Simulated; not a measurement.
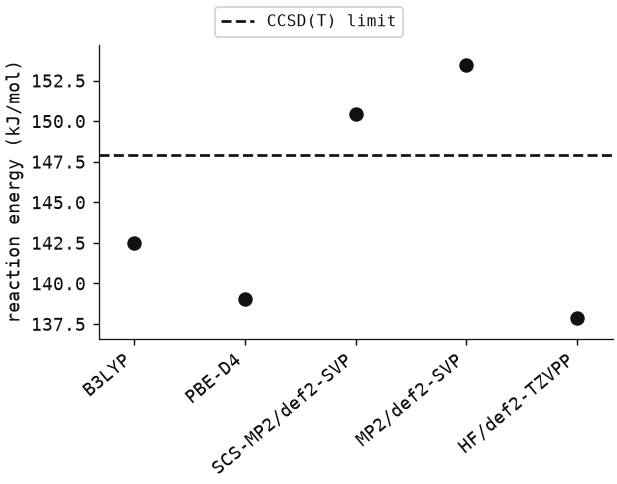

Electronic reaction energy of Al₂H₄O ([AlH2][O][AlH2]) + H₂ ([H][H]) → AlH₃ ([AlH3]) + AlH₃O ([OH][AlH2]) (SMILES in brackets) at several levels (functionals in def2-TZVPP unless a basis is named), isolated molecules at PBE0-D4 triple-zeta geometries, minima by their frequencies, no zero-point or thermal terms. The line is frozen-core CCSD(T) at the basis limit (MP2 extrapolated from triple and quadruple zeta, plus CCSD(T) less MP2 in a smaller set). No dispersion term is added to B3LYP. The distance of SCS-MP2/def2-SVP and MP2/def2-SVP to the limit includes basis error.

Q: What do zero-point energy and temperature add?

A: Zero-point change 10.3 kJ/mol; at 298.15 K and 1 bar the CCSD(T) limit plus thermal terms gives an enthalpy of reaction of 154.0 and a free energy of 147.3 kJ/mol (harmonic PBE0-D4 modes, ideal gas).

Q: Give the values.

A:
| level | kJ/mol | less CCSD(T) limit |
| --- | --- | --- |
| B3LYP | 142.5 | −5.4 |
| PBE-D4 | 139.1 | −8.8 |
| SCS-MP2/def2-SVP | 150.5 | 2.6 |
| MP2/def2-SVP | 153.5 | 5.6 |
| HF/def2-TZVPP | 137.8 | −10.0 |
| CCSD(T) limit | 147.9 | 0.0 |
